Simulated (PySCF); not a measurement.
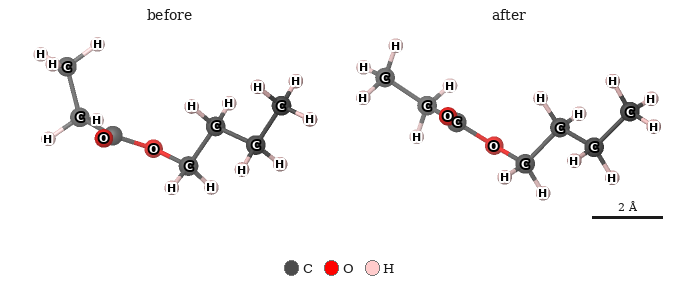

The structure of C₇H₁₄O₂ before (left) and after (right) a relaxation, at one scale.

Style: ball-and-stick. Shown at a tilt.

The start comes from GFN2-xTB.

All numbers below come from PySCF 2.14.0, density-fitted response routines, PBE0-D3(BJ)/def2-SVP geometry optimisation, gas phase. 

Q: Summarise the run.

A: An H atom moves most after the best rigid fit: 1.31 Å. Largest moves by element: H 1.31 Å, C 0.67 Å, O 0.65 Å. Some distances before and after: C–H 1.092 → 1.104 Å, C–C 1.526 → 1.515 Å, C–C 1.513 → 1.506 Å. Bond angles that change, for instance: H–C–H 109.4° → 105.0°, C–C–C 109.9° → 113.0°, C–C–H 109.5° → 111.8°. Among other motions, groups turn about C–C by about 60°. After 13 geometry steps the energy has fallen by 0.097 eV. The largest force component goes from 0.85 to 0.011 eV/Å. The run took about 5 core-minutes on a shared host.
